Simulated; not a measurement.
# Dielectric response of CaO (110) films, part 5 of 5

Wanted: ε of rocksalt CaO (110) by finite fields on slabs, and the band edges against the vacuum where run.

Plane-wave DFT, PBEsol, built-in PAW.

So far, gap on the k-mesh (eV): step 2 (relaxation, 10 atoms, units 5) 2.15; step 18 (single point, 24 atoms, units 12, field 0.05 V/Å) 2.14; step 19 (atoms held, 24 atoms, units 12, field -0.05 V/Å) 2.14; step 21 (field on, atoms free, 24 atoms, units 12, field 0.05 V/Å) 2.32; step 22 (field on, atoms free, 24 atoms, units 12, field -0.05 V/Å) 2.32.

## 26. Varying the input

This step: plane-wave DFT, PBEsol, built-in PAW.

System of this step: CaO (110), 5 units. The cell holds 10 atoms: 5 Ca and 5 O. Its edges and angles: a = 3.401 Å, b = 4.810 Å, c = 24.802 Å, α = 90.0°, β = 90.0°, γ = 90.0°. It derives from CaO (rocksalt CaO). Vacuum lies along c.

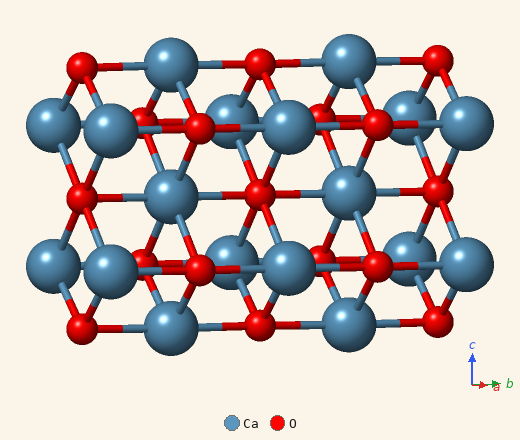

The cell of this step (calcium blue, oxygen red). 1×2×1 cells are drawn. Some periodic images of atoms are drawn too.

An input spoilt on purpose, to show how the run answers: it repeats the earlier run at 0.05 V/Å, 5 units with efield.ramp_width from 0.06 to 0.9, and scf.max_iter set to 100.

Input file input.yaml:

```yaml
crystal:
  lattice:
    - [3.40118362, 0.0, 0.0]
    - [0.0, 4.81, 0.0]
    - [0.0, 0.0, 24.802367235]
  atoms:
    - { symbol: Ca, position: [0.5, 0.5, 0.3692276862] }
    - { symbol: O, position: [0.5, 0.0, 0.370250431] }
    - { symbol: Ca, position: [0.0, 0.0, 0.4299743354] }
    - { symbol: O, position: [0.0, 0.5, 0.4296118352] }
    - { symbol: Ca, position: [0.5, 0.5, 0.4999999998] }
    - { symbol: O, position: [0.5, 0.0, 0.5000000004] }
    - { symbol: Ca, position: [0.0, 0.0, 0.5700256646] }
    - { symbol: O, position: [0.0, 0.5, 0.5703881649] }
    - { symbol: Ca, position: [0.5, 0.5, 0.6307723138] }
    - { symbol: O, position: [0.5, 0.0, 0.6297495687] }
kpoints:
  mp_grid: { grid: [8, 6, 1] }
hamiltonian:
  xc: pbesol
scf:
  occupations: { method: fixed }
  convergence: { dr2_threshold: 1.0e-10 }
  max_iter: 100
efield:
  axis: 3
  dipole_correction: true
  ramp_position: 0.97
  ramp_width: 0.9
  amplitude: 0.05
output:
  write_potential: true
  write_density: true
  volumetric_format: npy
```

Launch:

```bash
$ dft run input.yaml --threads 4 --pin off --max-ram 12288MiB --backend cpu --events-out ev --progress --plain --runs-dir out
```

Numbers of over 12 decimals in the logs are rounded to 6 here.

Log:

```text
Engine: dft, aarch64-unknown-linux-gnu
Pseudopotentials: kind: paw
Pseudopotential: Ca, paw, valence charge 10, recommended cutoff 420 eV (normal), Ca.paw
Pseudopotential: O, paw, valence charge 6, recommended cutoff 420 eV (normal), O.paw
Functional definition: PBEsol
  exchange = pbesol_x
  correlation = pbesol_c
Crystal: 10 atoms, lattice volume = 405.759 Å³
Basis set: ecut = 420 eV, 7901 PW (Γ)
Bands: 50, of which v1, the nominal top of the filled ones, is band 40 counted from 1 (39 counted from 0)
Symmetry: 4 space group operations
k-points: 20 of 48
Non-local potential: Ca, projectors of the file, l = 0: 3, l = 1: 2, l = 2: 2
Non-local potential: O, projectors of the file, l = 0: 2, l = 1: 2, l = 2: 1
PAW form: soft (Blöchl's): semilocal exchange-correlation on the pseudo side does not see the compensation charge
PAW frozen core: Ca, regenerated for the run's functional, and the local potential with it (the file was generated under x = pbe(κ = 0.804, μ = 0.219515), c = pbe(β = 0.066725))
PAW frozen core: O, regenerated for the run's functional, and the local potential with it (the file was generated under x = pbe(κ = 0.804, μ = 0.219515), c = pbe(β = 0.066725))
PAW one-centre angular grid: Ca, 110 points (default); XC on 64 Gauss nodes
PAW one-centre angular grid: O, 110 points (default); XC on 64 Gauss nodes
Initial density: superposition of atomic densities (neutral atoms: chi_scale 0, normalization atom, screened)
Initial wavefunctions: pseudopotential atomic-orbital guess
Functional: x = pbesol(κ = 0.804, μ = 0.123457), c = pbesol(β = 0.046)
Error: efield: ion 0 (Ca) at fractional coordinate 0.3692 along the field axis lies inside the sawtooth ramp with 2 of the planes that the density is read on at each end, [0.9589, 0.8811] — the ramp must sit in vacuum (an ion there feels the fictitious reversed slope); set or move the ramp (efield.ramp_position / ramp_width) or move the geometry
```

Wall time 0.24 s (4 threads of Arm Neoverse V1, shared host); peak memory 0.45 GiB.

The input was rejected at the start.

The program's message: “Error: efield: ion 0 (Ca) at fractional coordinate 0.3692 along the field axis lies inside the sawtooth ramp with 2 of the planes that the density is read on at each end, [0.9589, 0.8811] — the ramp m …”

The fault put into the input: a ramp so wide that it reaches the atoms.

## 27. A changed input: crystal.symmetry = {"detect": false}

Another changed input: it repeats the earlier run at 0.05 V/Å, 5 units with crystal.symmetry to detect: false.

Changes to input.yaml since step 26:

```diff
@@ -16,2 +16,3 @@
     - { symbol: O, position: [0.5, 0.0, 0.6297495687] }
+  symmetry: { detect: false }
 kpoints:
@@ -23,3 +24,2 @@
   convergence: { dr2_threshold: 1.0e-10 }
-  max_iter: 100
 efield:
@@ -28,3 +28,3 @@
   ramp_position: 0.97
-  ramp_width: 0.9
+  ramp_width: 0.06
   amplitude: 0.05
```

Log:

```text
[...]
Crystal: 10 atoms, lattice volume = 405.759 Å³
Basis set: ecut = 420 eV, 7901 PW (Γ)
Bands: 50, of which v1, the nominal top of the filled ones, is band 40 counted from 1 (39 counted from 0)
Symmetry: 1 space group operations
k-points: 26 of 48 (time reversal used)
[...]
SCF iter   1: F=—  HF=-11798.861981 eV  |F-HF|=—  |Δ(HF+E_count)|=         —  Δρ=8.29e-2  dr2=4.01e1  ethr=3.10e-3  p=0.044 e·Å  D=1.97e-2 V/Å  ΔV_dip=-0.49 eV  dr2_dipole=3.89e-4  V_vac-E_F(+/−)=13.41/12.77 eV  ⟨swp⟩=8.0  Hψ=5958  notcnv=0  defer=210
[...]
SCF iter  15: F=-11787.198690 eV  HF=-11787.198690 eV  |F-HF|=1.55e-10  |Δ(HF+E_count)|=  2.00e-10  Δρ=8.13e-8  dr2=1.63e-11  ethr=1.00e-12  p=0.033 e·Å  D=1.48e-2 V/Å  ΔV_dip=-0.37 eV  dr2_dipole=8.49e-14  V_vac-E_F(+/−)=3.94/3.18 eV  ⟨swp⟩=20.9  Hψ=6986  notcnv=0
SCF 1 converged in 15 iterations: F = -11787.198690 eV  dr2 = 1.63e-11
[...]
SCF converged after 15 iterations
[...]
Free energy (F): -11787.198690 eV
[...]
Internal energy: -11787.198690 eV  (E = F + TS)
E sigma→0 (E₀):  -11787.198690 eV
Fermi energy:    0.482564 eV
Dipole field:    D = 0.014828 V/Å  (p = 0.033249 e·Å, saw-weighted, corrected)
Work function:   not extracted (applied field tilts the vacuum); planar V_es + V_field profile in the machine report
[...]
--- Band table (eV; the first three rows and the last of 26) ---
  k-point 0: bands = [... 36 lower, -0.0459, 0.1247, 0.2262, 0.4826, 2.5934, 2.8560, 3.5272, 3.9844, ... 6 higher]
  k-point 1: bands = [... 36 lower, -0.3927, 0.1141, 0.1913, 0.4433, 2.7546, 2.9908, 3.6026, 4.1589, ... 6 higher]
  k-point 2: bands = [... 36 lower, -0.5280, 0.0728, 0.1242, 0.3691, 3.1014, 3.3064, 3.7711, 4.6302, ... 6 higher]
  k-point 25: bands = [... 36 lower, -0.6034, -0.4861, -0.1399, -0.0562, 4.3905, 4.5025, 5.6784, 5.8170, ... 6 higher]
```

It took 24 s on 4 threads; peak memory 1 GiB; 93 s of CPU time.

Numbers from this step:

```yaml
gap_on_the_k_mesh: 2.111 eV
dipole_along_the_normal: 0.03325 e·Å
```

```csv
quantity,this run,earlier run,difference
dipole along the normal (e·Å),0.03325,0.03325,4.8e-8
gap on the k-mesh (eV),2.111,2.111,-3.2e-8
```

Nothing in the table moves by 0.01 in its unit (for the dipole 0.5 % and 5e-5 e·Å).

## 28. Outcome

| Item | Value |
| --- | --- |
| electronic ε from the thickness series | 3.77 |
| static ε from the thickness series | 12.4 |
| local electronic ε, middle of 12 units | 3.82 |

The films give an electronic ε of 3.77 and a static ε of 12.4. The slope of the series and the field inside the thickest film give 3.77 and 3.82, in agreement. Ions raise ε from 3.77 to 12.4. The static value rests on two thicknesses alone. The in-plane lattice constants are held at typed bulk values. Semilocal functionals tend to overestimate the electronic ε a little.

[Logs are printed without paths, hosts, clocks, repeated set-up lines and the standing remarks that a program may print on its own settings, such as how far it seeks lower states.]

[Hosts, paths, dates, database ids (printed as entryN), source tags and the programs' standing remarks are cut or masked in the printed files.]

[Maps of the electrostatic potential energy from the program leave out the sawtooth potential of an applied field or a dipole correction, so their vacuum need not be flat; planar profiles and work functions include it.]
